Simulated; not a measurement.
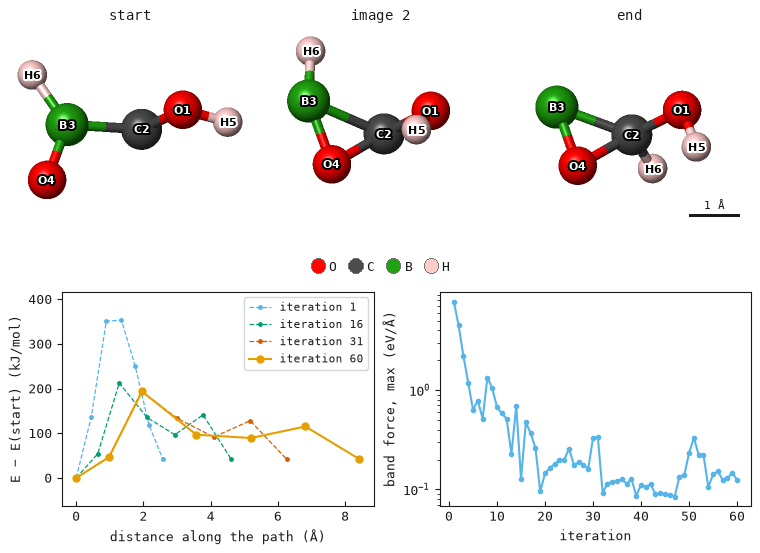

NEB run on CH$_{2}$BO$_{2}$ (charge −1). Images are numbered from 0 (start) to 6 (end). The plot follows the band through its iterations. Style: ball-and-stick. Shown at a tilt.

These are results of an electronic-structure code, RKS PBE-D4/def2-mTZVP, not measurements.

Input
```yaml
crystal:
  periodic: [false, false, false]
  atoms:
    - { symbol: O, position_ang: [-0.561236, 0.744594, -1.108742] }
    - { symbol: C, position_ang: [-0.756219, 0.073076, 0.060694] }
    - { symbol: B, position_ang: [0.6099, -0.3827, 0.707823] }
    - { symbol: O, position_ang: [0.952255, -1.579638, 0.292378] }
    - { symbol: H, position_ang: [-1.436483, 0.840169, -1.54253] }
    - { symbol: H, position_ang: [1.191783, 0.304499, 1.590366] }
total_charge: -1
basis:
  gaussian: { orbitals: def2-mTZVP }
hamiltonian:
  xc: pbe
  dispersion: d4
neb:
  order_check: false
  images: 5
  f_tol: 0.03
  max_iterations: 60
  final_atoms:
    - { symbol: O, position_ang: [-0.39059889, 0.78551725, -0.89783588] }
    - { symbol: C, position_ang: [0.23941705, 0.19695584, 0.24724161] }
    - { symbol: B, position_ang: [1.47511536, -0.84594547, 0.08495146] }
    - { symbol: O, position_ang: [0.13656167, -1.24914107, 0.28308719] }
    - { symbol: H, position_ang: [-1.32022346, 0.47037041, -0.90173891] }
    - { symbol: H, position_ang: [-0.14027173, 0.64224305, 1.18428353] }
  initial_path:
    images:
      - { positions_ang: [[-0.561236, 0.744594, -1.108742], [-0.756219, 0.073076, 0.060694], [0.6099, -0.3827, 0.707823], [0.952255, -1.579638, 0.292378], [-1.436483, 0.840169, -1.54253], [1.191783, 0.304499, 1.590366]] }
      - { positions_ang: [[-0.51315563, 0.74781345, -1.07429188], [-0.59956833, 0.06842433, 0.15306298], [0.7894538, -0.38998417, 0.64340735], [0.75414415, -1.51106195, 0.21256352], [-1.39423048, 0.7388896, -1.45906701], [0.96335649, 0.34591874, 1.52431403]] }
      - { positions_ang: [[-0.46507525, 0.7510329, -1.03984175], [-0.44291766, 0.06377265, 0.24543195], [0.96900759, -0.39726834, 0.57899171], [0.55603329, -1.4424859, 0.13274904], [-1.35197796, 0.6376102, -1.37560401], [0.73492999, 0.38733849, 1.45826206]] }
      - { positions_ang: [[-0.41699488, 0.75425235, -1.00539163], [-0.28626699, 0.05912098, 0.33780093], [1.14856139, -0.40455251, 0.51457606], [0.35792244, -1.37390985, 0.05293456], [-1.30972544, 0.5363308, -1.29214102], [0.50650348, 0.42875823, 1.39221009]] }
      - { positions_ang: [[-0.40819621, 0.76467398, -0.96953971], [-0.11103897, 0.10506593, 0.30761449], [1.25741271, -0.5516835, 0.37136786], [0.28413552, -1.33232025, 0.12965211], [-1.31322478, 0.514344, -1.16200698], [0.29091174, 0.49991984, 1.32290124]] }
      - { positions_ang: [[-0.39939755, 0.77509562, -0.9336878], [0.06418904, 0.15101088, 0.27742805], [1.36626404, -0.69881449, 0.22815966], [0.21034859, -1.29073066, 0.20636965], [-1.31672412, 0.4923572, -1.03187294], [0.07532001, 0.57108144, 1.25359239]] }
      - { positions_ang: [[-0.39059889, 0.78551725, -0.89783588], [0.23941705, 0.19695584, 0.24724161], [1.47511536, -0.84594547, 0.08495146], [0.13656167, -1.24914107, 0.28308719], [-1.32022346, 0.47037041, -0.90173891], [-0.14027173, 0.64224305, 1.18428353]] }
```

Launched with:
```bash
dft run input.yaml --threads 2 --pin off --max-ram 3072MiB --backend cpu --events-out ev --progress --plain --runs-dir out
```

> Did the band converge, and can the barrier be trusted?

The result isn't final. The band hadn't converged when the run stopped after 60 iterations. The largest component of the band force went from 7.8 to 0.12 eV/Å. The barrier read from it is provisional, though the highest image hardly moved in the last two iterations. The first iteration put the highest image at 353.1 kJ/mol. The energy climbs by 193.4 kJ/mol to image 2 and then falls by 151.5 kJ/mol, so the end point sits at +42.0 kJ/mol. The profile has 2 maxima (images 2, 5) with a dip at image 4 (+89.4 kJ/mol), which on an unconverged band is provisional.

Limits of the set-up: the basis has no diffuse functions, which an anion needs.

Cost: 3.7 min on 2 threads of Arm Neoverse V2 (shared host), peak memory 0.11 GiB.
